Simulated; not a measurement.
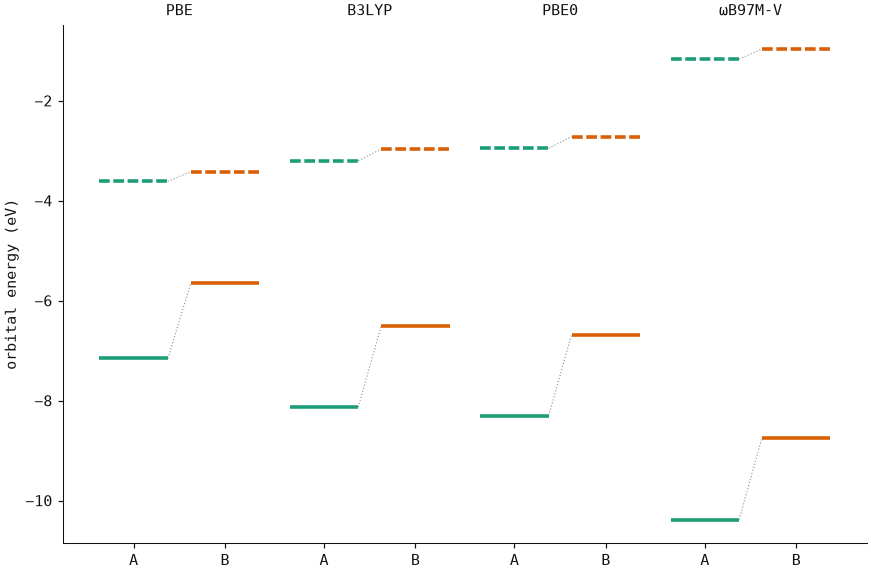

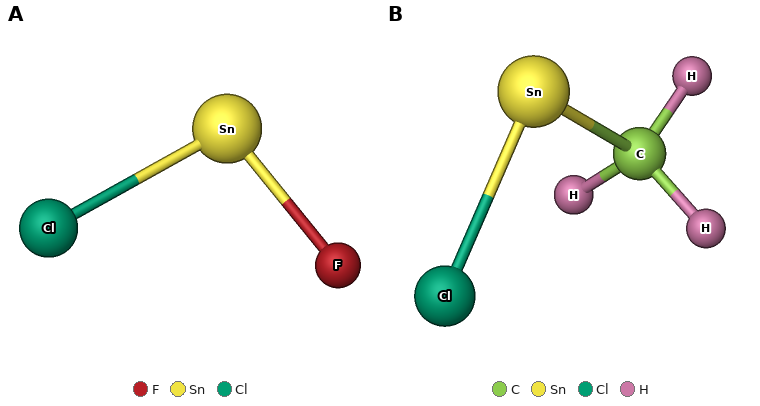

One change: A, SnClF (SMILES [F][Sn][Cl]), becomes B, CH₃ClSn (SMILES [CH3][Sn][Cl]). F on Sn is replaced by CH₃. HOMO (solid) and LUMO (dashed) computed in def2-TZVPP at PBE0-D4/def2-TZVP geometries, both minima by their frequencies, gas phase.

> What does the change do to HOMO and LUMO?

PBE: the HOMO rises by 1.50 eV, the LUMO rises by 0.19 eV, and the separation goes from 3.54 to 2.23 eV. B3LYP: the HOMO rises by 1.62 eV, the LUMO rises by 0.23 eV, and the separation goes from 4.93 to 3.54 eV. PBE0: the HOMO rises by 1.62 eV, the LUMO rises by 0.23 eV, and the separation goes from 5.35 to 3.97 eV. ωB97M-V: the HOMO rises by 1.64 eV, the LUMO rises by 0.20 eV, and the separation goes from 9.22 to 7.78 eV.

> Do the functionals agree on the effect?

They agree on the direction for both levels; the HOMO shift lies between 1.50 and 1.64 eV and the LUMO shift between 0.19 and 0.23 eV, while the separations themselves differ by up to 5.7 eV between functionals.

Note: core potentials past krypton; spin-orbit coupling is left out, and with Sn it can shift these values.
